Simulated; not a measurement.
Run report: CH₄F₂OSSi, nudged elastic band

- system: CH₄F₂OSSi
- method: RKS B3LYP/6-31G

It belongs to a series of runs on one base structure; here: band between the two ends. Figures and captions count atoms from 1; the log counts them from 0 in places.

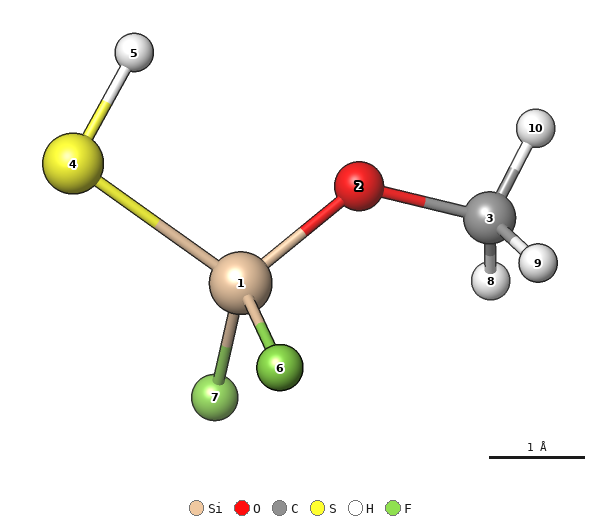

**Figure 1.** The input geometry (ball-and-stick view, seen at a tilt; atoms are numbered from 1 in the order of the input).

## Input file
```yaml
crystal:
  periodic: [false, false, false]
  atoms:
    - { symbol: Si, position_ang: [-0.932741, 0.725289, 0.018205] }
    - { symbol: O, position_ang: [0.573496, -0.022472, -0.022864] }
    - { symbol: C, position_ang: [0.897566, -1.446676, 0.040305] }
    - { symbol: S, position_ang: [-0.579664, 2.883933, -0.17072] }
    - { symbol: H, position_ang: [0.7902, 2.756633, -0.260581] }
    - { symbol: F, position_ang: [-1.779435, 0.336533, 1.417443] }
    - { symbol: F, position_ang: [-1.945122, 0.130944, -1.185256] }
    - { symbol: H, position_ang: [0.446195, -1.976187, -0.803667] }
    - { symbol: H, position_ang: [0.546124, -1.874759, 0.983521] }
    - { symbol: H, position_ang: [1.983381, -1.513239, -0.016385] }
basis:
  gaussian: { orbitals: "6-31G" }
hamiltonian:
  xc: b3lyp
neb:
  order_check: false
  images: 7
  f_tol: 0.05
  max_iterations: 21
  final_atoms:
    - { symbol: Si, position_ang: [-1.1925668, 1.0378954, 0.0829314] }
    - { symbol: O, position_ang: [0.55459584, 0.30895231, -0.09387468] }
    - { symbol: C, position_ang: [0.8933001, -1.13983792, -0.00960255] }
    - { symbol: S, position_ang: [-1.00417494, 3.06951652, -0.08281752] }
    - { symbol: H, position_ang: [1.25444855, 0.92442818, -0.38471519] }
    - { symbol: F, position_ang: [-1.50939297, 0.15352059, 1.49031719] }
    - { symbol: F, position_ang: [-1.8690273, 0.001275, -1.07006557] }
    - { symbol: H, position_ang: [0.69235184, -1.59774339, -0.97730949] }
    - { symbol: H, position_ang: [0.24044388, -1.53519878, 0.76554412] }
    - { symbol: H, position_ang: [1.94002181, -1.22280891, 0.27959328] }
  initial_path:
    images:
      - { positions_ang: [[-0.932741, 0.725289, 0.018205], [0.573496, -0.022472, -0.022864], [0.897566, -1.446676, 0.040305], [-0.579664, 2.883933, -0.17072], [0.7902, 2.756633, -0.260581], [-1.779435, 0.336533, 1.417443], [-1.945122, 0.130944, -1.185256], [0.446195, -1.976187, -0.803667], [0.546124, -1.874759, 0.983521], [1.983381, -1.513239, -0.016385]] }
      - { positions_ang: [[-1.0276751, 0.78225886, 0.04068895], [0.56852693, 0.01705378, 0.09385101], [0.91801436, -1.36087311, 0.01620771], [-0.50174206, 2.79723161, -0.27477172], [0.81116207, 2.37452731, -0.22803353], [-1.85371897, 0.4361476, 1.43349164], [-1.96357815, 0.0495326, -1.07378881], [0.52021169, -1.78445302, -0.88215948], [0.5271499, -1.87826748, 0.86363167], [2.00164933, -1.43315915, 0.01088357]] }
      - { positions_ang: [[-1.12260921, 0.83922872, 0.0631729], [0.56355786, 0.05657956, 0.21056602], [0.93846272, -1.27507022, -0.00788958], [-0.42382012, 2.71053022, -0.37882345], [0.83212414, 1.99242162, -0.19548606], [-1.92800294, 0.53576221, 1.44954028], [-1.9820343, -0.0318788, -0.96232162], [0.59422839, -1.59271903, -0.96065197], [0.50817581, -1.88177596, 0.74374234], [2.01991766, -1.35307931, 0.03815214]] }
      - { positions_ang: [[-1.21754331, 0.89619858, 0.08565685], [0.55858879, 0.09610533, 0.32728103], [0.95891107, -1.18926733, -0.03198687], [-0.34589818, 2.62382884, -0.48287517], [0.85308621, 1.61031593, -0.16293858], [-2.00228692, 0.63537681, 1.46558892], [-2.00049046, -0.11329021, -0.85085444], [0.66824508, -1.40098505, -1.03914445], [0.48920171, -1.88528444, 0.62385301], [2.038186, -1.27299946, 0.06542071]] }
      - { positions_ang: [[-1.31247742, 0.95316845, 0.1081408], [0.55361973, 0.13563111, 0.44399604], [0.97935943, -1.10346444, -0.05608416], [-0.26797624, 2.53712745, -0.5869269], [0.87404828, 1.22821023, -0.13039111], [-2.07657089, 0.73499141, 1.48163757], [-2.01894661, -0.19470161, -0.73938725], [0.74226178, -1.20925107, -1.11763694], [0.47022761, -1.88879293, 0.50396367], [2.05645433, -1.19291961, 0.09268928]] }
      - { positions_ang: [[-1.28249976, 0.97435019, 0.10183845], [0.55386375, 0.17896141, 0.30952836], [0.9578446, -1.11255781, -0.04446376], [-0.45202592, 2.67022472, -0.46089955], [0.96914835, 1.15226472, -0.19397213], [-1.93477641, 0.58962371, 1.48380747], [-1.98146678, -0.14570746, -0.82205683], [0.72978429, -1.30637415, -1.08255508], [0.41278168, -1.80039439, 0.56935879], [2.0273462, -1.20039193, 0.13941528]] }
      - { positions_ang: [[-1.25252211, 0.99553192, 0.0955361], [0.55410778, 0.22229171, 0.17506068], [0.93632977, -1.12165118, -0.03284335], [-0.63607559, 2.80332198, -0.33487221], [1.06424841, 1.07631921, -0.25755315], [-1.79298193, 0.444256, 1.48597738], [-1.94398695, -0.09671331, -0.90472641], [0.71730681, -1.40349723, -1.04747321], [0.35533574, -1.71199585, 0.6347539], [1.99823807, -1.20786426, 0.18614128]] }
      - { positions_ang: [[-1.22254445, 1.01671366, 0.08923375], [0.55435181, 0.26562201, 0.040593], [0.91481493, -1.13074455, -0.02122295], [-0.82012527, 2.93641925, -0.20884486], [1.15934848, 1.00037369, -0.32113417], [-1.65118745, 0.2988883, 1.48814728], [-1.90650712, -0.04771915, -0.98739599], [0.70482932, -1.50062031, -1.01239135], [0.29788981, -1.62359731, 0.70014901], [1.96912994, -1.21533658, 0.23286728]] }
      - { positions_ang: [[-1.1925668, 1.0378954, 0.0829314], [0.55459584, 0.30895231, -0.09387468], [0.8933001, -1.13983792, -0.00960255], [-1.00417494, 3.06951652, -0.08281752], [1.25444855, 0.92442818, -0.38471519], [-1.50939297, 0.15352059, 1.49031719], [-1.8690273, 0.001275, -1.07006557], [0.69235184, -1.59774339, -0.97730949], [0.24044388, -1.53519878, 0.76554412], [1.94002181, -1.22280891, 0.27959328]] }
```

Launch command:
```bash
dft run input.yaml --threads 1 --pin off --max-ram 2048MiB --backend cpu --events-out ev --progress --plain --runs-dir out
```

## Log
```
Engine: dft, x86_64-unknown-linux-gnu
Functional definition: B3LYP
  parameter a0 = 0.2
  parameter ax = 0.72
  parameter ac = 0.81
  exchange = (1 - a0 - ax)*slater_x + ax*b88_x + a0*exact_x
  correlation = (1 - ac)*vwn_rpa_c + ac*lyp_c
853 factors; integrals over basis functions are off by at most 1.6e-4 eV
mean field evaluation 1: about -27289.0629 eV, gradient 6.1e1 eV
mean field evaluation 2: about -27279.2818 eV, gradient 9.7e1 eV
mean field evaluation 4: about -27296.0271 eV, gradient 3.5e0 eV
mean field evaluation 8: about -27296.0943 eV, gradient 2.9e-2 eV
mean field -27296.09434008 eV, -1003.1129650406 hartree, gradient 6.3e-5 eV, S^2 0.000000; 0 other end points of the search recorded, 0 dependent functions left out
the calculation of the forces begins
reference -27296.09458541 eV, -1003.1129740565 hartree; 33, 33 occupied and 37, 37 virtual orbitals, 853 factors
853 factors; integrals over basis functions are off by at most 1.6e-4 eV
mean field evaluation 16: about -27289.1250 eV, gradient 5.6e1 eV
mean field -27295.68855514 eV, -1003.0980527192 hartree, gradient 3.6e-5 eV, S^2 0.000000; 0 other end points of the search recorded, 0 dependent functions left out
[... from here on the field's lines of each further geometry are left out, up to the last ...]
NEB iter   1: max|band force component| = 4.441e0 eV/Å  barrier→ = 1.9095 eV  barrier← = 1.5037 eV  Δτ_max = 0.1996 Å  (235 SCF iters)
NEB iter   2: max|band force component| = 3.282e0 eV/Å  barrier→ = 1.3727 eV  barrier← = 0.9669 eV  Δτ_max = 0.2000 Å  (209 SCF iters)
NEB iter   3: max|band force component| = 2.507e0 eV/Å  barrier→ = 1.1800 eV  barrier← = 0.7742 eV  Δτ_max = 0.1084 Å  (219 SCF iters)
NEB iter   4: max|band force component| = 6.432e-1 eV/Å  barrier→ = 1.0692 eV  barrier← = 0.6634 eV  Δτ_max = 0.0739 Å  (210 SCF iters)
NEB iter   5: max|band force component| = 7.583e-1 eV/Å  barrier→ = 1.0291 eV  barrier← = 0.6233 eV  CI = image 4  Δτ_max = 0.1295 Å  (208 SCF iters)
NEB iter   6: max|band force component| = 3.846e-1 eV/Å  barrier→ = 1.0706 eV  barrier← = 0.6648 eV  CI = image 4  Δτ_max = 0.0481 Å  (209 SCF iters)
NEB iter   7: max|band force component| = 2.035e-1 eV/Å  barrier→ = 1.0682 eV  barrier← = 0.6624 eV  CI = image 4  Δτ_max = 0.0417 Å  (209 SCF iters)
NEB iter   8: max|band force component| = 1.333e-1 eV/Å  barrier→ = 1.0652 eV  barrier← = 0.6594 eV  CI = image 4  Δτ_max = 0.0825 Å  (215 SCF iters)
NEB iter   9: max|band force component| = 1.224e-1 eV/Å  barrier→ = 1.0615 eV  barrier← = 0.6557 eV  CI = image 4  Δτ_max = 0.0828 Å  (210 SCF iters)
NEB iter  10: max|band force component| = 1.420e-1 eV/Å  barrier→ = 1.0592 eV  barrier← = 0.6534 eV  CI = image 4  Δτ_max = 0.0419 Å  (208 SCF iters)
NEB iter  11: max|band force component| = 2.462e-1 eV/Å  barrier→ = 1.0586 eV  barrier← = 0.6529 eV  CI = image 4  Δτ_max = 0.0209 Å  (208 SCF iters)
NEB iter  12: max|band force component| = 9.594e-2 eV/Å  barrier→ = 1.0577 eV  barrier← = 0.6519 eV  CI = image 4  Δτ_max = 0.0418 Å  (214 SCF iters)
NEB iter  13: max|band force component| = 1.159e-1 eV/Å  barrier→ = 1.0575 eV  barrier← = 0.6517 eV  CI = image 4  Δτ_max = 0.0209 Å  (216 SCF iters)
NEB iter  14: max|band force component| = 6.721e-2 eV/Å  barrier→ = 1.0574 eV  barrier← = 0.6516 eV  CI = image 4  Δτ_max = 0.0209 Å  (197 SCF iters)
the calculation of the forces begins
reference -27295.67151031 eV, -1003.0974263331 hartree; 33, 33 occupied and 37, 37 virtual orbitals, 853 factors
853 factors; integrals over basis functions are off by at most 1.6e-4 eV
mean field evaluation 928: about -27295.0369 eV, gradient 4.7e-3 eV
mean field -27295.03693480 eV, -1003.0741061132 hartree, gradient 2.6e-5 eV, S^2 0.000000; 1 other end points of the search recorded, 0 dependent functions left out
the calculation of the forces begins
reference -27295.03717884 eV, -1003.0741150818 hartree; 33, 33 occupied and 37, 37 virtual orbitals, 853 factors
NEB iter  15: max|band force component| = 3.402e-2 eV/Å  barrier→ = 1.0574 eV  barrier← = 0.6516 eV  CI = image 4  Δτ_max = 0.0000 Å  (377 SCF iters)
```

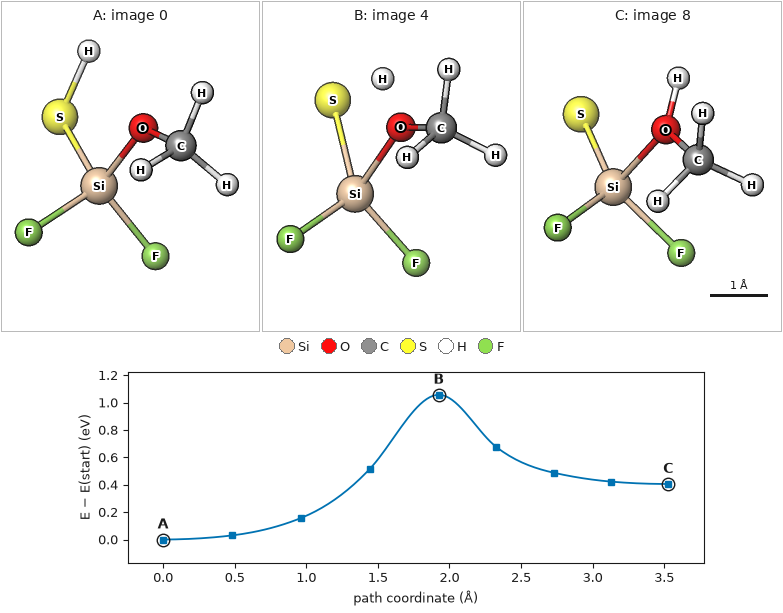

**Figure 2.** Images of the last band (counted from 0; ball-and-stick, seen at a tilt) above the energy along the path; the line is a cubic interpolation that uses the forces. The highest image is number 4, 1.057 eV above the start and 0.652 eV above the end (the climbing image); the end lies 0.406 eV above the start. The path is 3.53 Å long. The band converged in 15 iterations.

```
Total energy: -27295.03717884 eV, -1003.0741150818 hartree
Atom 0 at    -1.225191     0.897412     0.060921 Å, force    -0.003492    -0.001127    -0.000080 eV/Å
Atom 1 at     0.400307     0.151559    -0.058181 Å, force    -0.000599     0.001646    -0.000947 eV/Å
Atom 2 at     0.979364    -1.197308    -0.006206 Å, force    -0.000082     0.000309     0.000505 eV/Å
Atom 3 at    -0.211412     2.760617    -0.234462 Å, force     0.000819    -0.002150     0.000561 eV/Å
Atom 4 at     0.826222     1.343504    -0.225865 Å, force     0.001982     0.000657     0.000540 eV/Å
Atom 5 at    -1.915120     0.397591     1.508675 Å, force     0.000389     0.000392    -0.001154 eV/Å
Atom 6 at    -2.225895     0.164456    -1.071813 Å, force     0.000994     0.000191     0.000723 eV/Å
Atom 7 at     0.702834    -1.741824    -0.910677 Å, force    -0.000669    -0.000103     0.000086 eV/Å
Atom 8 at     0.608787    -1.704936     0.886221 Å, force     0.000449     0.000114     0.000687 eV/Å
Atom 9 at     2.060104    -1.071072     0.051389 Å, force     0.000209     0.000071    -0.000921 eV/Å
Dipole moment:     0.623354    -0.783056     0.000393 e Å
this run last wrote the band of iteration 15 to [file]
```

## The last band as extended XYZ (Å, eV, eV/Å)
```
10
Properties=species:S:1:pos:R:3:forces:R:3 image=0 energy=-27296.09434
Si   -0.9327    0.7253    0.0182   -0.0092   0.0134  -0.0023
O     0.5735   -0.0225   -0.0229    0.0044  -0.0011  -0.0004
C     0.8976   -1.4467    0.0403   -0.0037   0.0005   0.0006
S    -0.5797    2.8839   -0.1707   -0.0201  -0.0098   0.0043
H     0.7902    2.7566   -0.2606    0.0161   0.0002  -0.0021
F    -1.7794    0.3365    1.4174    0.0104  -0.0015   0.0071
F    -1.9451    0.1309   -1.1853    0.0092  -0.0020  -0.0085
H     0.4462   -1.9762   -0.8037   -0.0015  -0.0009   0.0004
H     0.5461   -1.8748    0.9835   -0.0011  -0.0001   0.0010
H     1.9834   -1.5132   -0.0164   -0.0044   0.0012   0.0000
10
Properties=species:S:1:pos:R:3:forces:R:3 image=1 energy=-27296.06423
Si   -1.0188    0.7317    0.0566    0.0173  -0.0084   0.0008
O     0.4680   -0.0380    0.0163    0.0262   0.0007  -0.0183
C     0.9298   -1.4138    0.0226   -0.0053  -0.0245   0.0044
S    -0.4781    2.8423   -0.1956   -0.0420   0.0252   0.0040
H     0.8588    2.5211   -0.3239   -0.0110   0.1007  -0.0065
F    -1.8707    0.4278    1.4728    0.0246  -0.0073  -0.0041
F    -2.0757    0.1597   -1.1192    0.0401  -0.0104   0.0007
H     0.6242   -1.9215   -0.8966   -0.0270  -0.0114   0.0086
H     0.5448   -1.9476    0.8956   -0.0191  -0.0170   0.0060
H     2.0176   -1.3618    0.0713   -0.0038  -0.0476   0.0046
10
Properties=species:S:1:pos:R:3:forces:R:3 image=2 energy=-27295.93719
Si   -1.1034    0.7439    0.0566    0.0275  -0.0394  -0.0099
O     0.3831   -0.0214   -0.0386    0.0030  -0.0950   0.0042
C     0.9529   -1.3455    0.0127   -0.0045  -0.0521  -0.0051
S    -0.3426    2.7818   -0.2052   -0.1191   0.0436   0.0053
H     0.8992    2.1733   -0.2974    0.0515   0.3784  -0.0367
F    -1.9160    0.4324    1.4940    0.0278   0.0146  -0.0100
F    -2.2101    0.2123   -1.0918    0.0512   0.0218   0.0138
H     0.6998   -1.8953   -0.8969   -0.0177  -0.0857   0.0127
H     0.6045   -1.8816    0.8981   -0.0166  -0.0912   0.0182
H     2.0326   -1.1998    0.0685   -0.0029  -0.0951   0.0076
10
Properties=species:S:1:pos:R:3:forces:R:3 image=3 energy=-27295.57715
Si   -1.1633    0.7874    0.0636    0.1444  -0.2601   0.0028
O     0.3654    0.0491   -0.0465   -0.0876  -0.2500   0.0323
C     0.9627   -1.2588    0.0020   -0.0448  -0.1483   0.0211
S    -0.2138    2.7327   -0.2265    0.0005  -0.0718   0.0071
H     0.8480    1.7716   -0.2648    0.0723   1.0331  -0.1029
F    -1.9316    0.4205    1.5108   -0.0353   0.0723   0.0060
F    -2.2416    0.1919   -1.0773   -0.0359   0.0703  -0.0106
H     0.7108   -1.8078   -0.9072    0.0099  -0.1687   0.0151
H     0.6216   -1.7883    0.8925    0.0247  -0.2020   0.0229
H     2.0420   -1.0983    0.0535   -0.0482  -0.0749   0.0061
10
Properties=species:S:1:pos:R:3:forces:R:3 image=4 energy=-27295.03694
Si   -1.2252    0.8974    0.0609   -0.0035  -0.0011  -0.0001
O     0.4003    0.1516   -0.0582   -0.0006   0.0016  -0.0009
C     0.9794   -1.1973   -0.0062   -0.0001   0.0003   0.0005
S    -0.2114    2.7606   -0.2345    0.0008  -0.0022   0.0006
H     0.8262    1.3435   -0.2259    0.0020   0.0007   0.0005
F    -1.9151    0.3976    1.5087    0.0004   0.0004  -0.0012
F    -2.2259    0.1645   -1.0718    0.0010   0.0002   0.0007
H     0.7028   -1.7418   -0.9107   -0.0007  -0.0001   0.0001
H     0.6088   -1.7049    0.8862    0.0004   0.0001   0.0007
H     2.0601   -1.0711    0.0514    0.0002   0.0001  -0.0009
10
Properties=species:S:1:pos:R:3:forces:R:3 image=5 energy=-27295.41801
Si   -1.2747    0.9977    0.0542   -0.1007   0.2522  -0.0091
O     0.4092    0.1865   -0.0586    0.0214   0.0674  -0.0057
C     0.9992   -1.1762   -0.0080    0.0241   0.0334  -0.0064
S    -0.3916    2.8711   -0.2225   -0.3708   0.2604   0.0182
H     0.9310    1.0522   -0.2106    0.2678  -0.6880   0.0276
F    -1.8874    0.3679    1.4921    0.0820  -0.0273  -0.0281
F    -2.1869    0.1383   -1.0724    0.0886  -0.0218   0.0157
H     0.7139   -1.7105   -0.9141   -0.0124   0.0546  -0.0078
H     0.6084   -1.6698    0.8818   -0.0250   0.0732  -0.0080
H     2.0790   -1.0571    0.0580    0.0251  -0.0041   0.0036
10
Properties=species:S:1:pos:R:3:forces:R:3 image=6 energy=-27295.60614
Si   -1.2644    1.0414    0.0460    0.0097   0.0387  -0.0066
O     0.4474    0.2182   -0.0576    0.0226   0.0143  -0.0038
C     0.9717   -1.1733   -0.0020   -0.0172  -0.0046   0.0030
S    -0.6483    2.9947   -0.1848   -0.1495   0.0761   0.0106
H     1.0850    0.9501   -0.2180    0.0981  -0.0690  -0.0147
F    -1.7952    0.3024    1.4669    0.0682  -0.0266  -0.0004
F    -2.0675    0.0977   -1.0995    0.0674  -0.0219  -0.0016
H     0.6873   -1.6825   -0.9217   -0.0322   0.0108   0.0013
H     0.5293   -1.6441    0.8735   -0.0495   0.0195   0.0006
H     2.0548   -1.1047    0.0972   -0.0177  -0.0373   0.0117
10
Properties=species:S:1:pos:R:3:forces:R:3 image=7 energy=-27295.67127
Si   -1.2241    1.0422    0.0488    0.0049   0.0004   0.0075
O     0.5107    0.2739   -0.0594    0.0241   0.0113  -0.0002
C     0.9234   -1.1568   -0.0017   -0.0151   0.0083   0.0008
S    -0.8630    3.0521   -0.1454   -0.0507   0.0126   0.0042
H     1.2011    0.9411   -0.2447    0.0315  -0.0073  -0.0112
F    -1.6637    0.2187    1.4578    0.0415  -0.0151  -0.0054
F    -1.9187    0.0298   -1.1126    0.0297  -0.0140  -0.0051
H     0.6214   -1.6334   -0.9331   -0.0184   0.0083  -0.0001
H     0.4088   -1.5860    0.8554   -0.0336   0.0173  -0.0003
H     2.0039   -1.1816    0.1349   -0.0139  -0.0217   0.0098
10
Properties=species:S:1:pos:R:3:forces:R:3 image=8 energy=-27295.68856
Si   -1.1926    1.0379    0.0829    0.0040   0.0265   0.0013
O     0.5546    0.3090   -0.0939    0.0031   0.0126  -0.0099
C     0.8933   -1.1398   -0.0096   -0.0073   0.0014   0.0027
S    -1.0042    3.0695   -0.0828   -0.0012  -0.0104  -0.0013
H     1.2544    0.9244   -0.3847   -0.0080  -0.0048   0.0048
F    -1.5094    0.1535    1.4903   -0.0003  -0.0073   0.0057
F    -1.8690    0.0013   -1.0701   -0.0022  -0.0036  -0.0048
H     0.6924   -1.5977   -0.9773    0.0048  -0.0027   0.0070
H     0.2404   -1.5352    0.7655    0.0073  -0.0055  -0.0051
H     1.9400   -1.2228    0.2796   -0.0001  -0.0062  -0.0003
```

## Results in brief

```json
{"quantity": "outcome", "value": "converged"}
{"quantity": "highest image above the start", "value": "1.057 eV"}
{"quantity": "highest image above the end", "value": "0.652 eV"}
{"quantity": "hardware", "value": "1 thread of Intel Xeon @ 2.50GHz (Skylake/Cascade Lake), 189 GiB of memory available, shared host"}
{"quantity": "wall time", "value": "17 min"}
{"quantity": "peak memory", "value": "0.18 GiB"}
```

## Notes

Whether the highest image is a saddle point, and of what order, was not checked.
